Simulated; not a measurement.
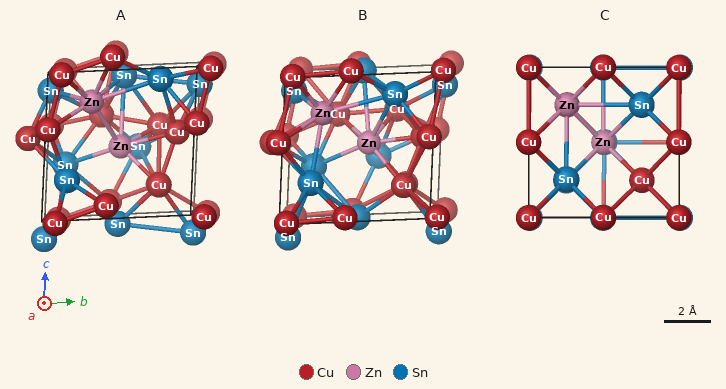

3 geometries from one relaxation of crystalline ZnCu4Sn3 (a generated structure, set up in P1) (coarse preliminary run), in shuffled order. Style: ball-and-stick. Shown: the cell of the calculation, along the a axis.

Case: elements placed on the bcc lattice at random.

Level of theory: DFT PBE, scalar-relativistic, plane waves, PAW. Set-up: plane-wave cutoff 420 eV; k-point mesh 2 × 2 × 2; occupations gaussian; smearing width 0.1 eV; mesh shifted by (0.5, 0.5, 0.5); no spin polarisation; cell and atoms relaxed; force threshold 0.04 eV/Å; at most 50 steps.

### Order the frames from highest to lowest energy.

C, B, A. They are steps 0, 6, 18, at +349 meV per atom, +54.2 meV per atom relative to the last. The atom that moves furthest relative to the cell is a Sn atom (1.40 Å along [2 0 3]). By element the largest moves are Sn 1.40 Å, Cu 1.22 Å, Zn 0.52 Å. The volume changes by −2.4 %, with a 6.652 → 6.648 Å (−0.1 %), b 6.652 → 6.605 Å (−0.7 %), c 6.652 → 6.587 Å (−1.0 %), α 90.0° → 84.9°, β 90.0° → 93.2°, γ 90.0° → 92.6°. Among the contacts that change: Cu–Sn 4.726 → 2.812 Å, Cu–Sn 4.673 → 2.794 Å, Cu–Sn 4.701 → 2.827 Å, Cu–Cu 2.879 → 4.650 Å. New bonds form: Cu–Cu (3.32 → 2.41 Å), Cu–Cu (3.33 → 2.50 Å), Cu–Cu (3.33 → 2.54 Å), Cu–Cu (3.34 → 2.63 Å). Bond angles that change, for instance: Cu–Cu–Sn 70.7° → 134.3°, Cu–Cu–Sn 179.2° → 124.3°, Cu–Cu–Sn 70.6° → 124.4°. The space group stays P1 (No. 1). Over 15 accepted moves (18 points after the start) the energy falls by 349 meV per atom. The largest force component goes from 1.7 to 0.03 eV/Å. Pressure: 0.12 GPa at the start and 0.04 GPa at the end. The line search rejected the trial steps at points 12, 14 of the run. At 1 point the geometry stayed and the basis and grid were re-selected for the new cell (energy shift of 0.2 meV per atom at most each time).

Time and hardware: the PBE cell relaxation behind this (16 atoms in its input) needed 5.5 min on 4 threads of Intel Xeon Platinum 8259CL (Skylake/Cascade Lake), with a peak memory of 1.3 GiB. The command was `dft run input.yaml --threads 4 --pin off --max-ram 9216MiB --backend cpu --events-out ev --progress --plain --runs-dir out`. The host was shared with other jobs. The program was a development build.
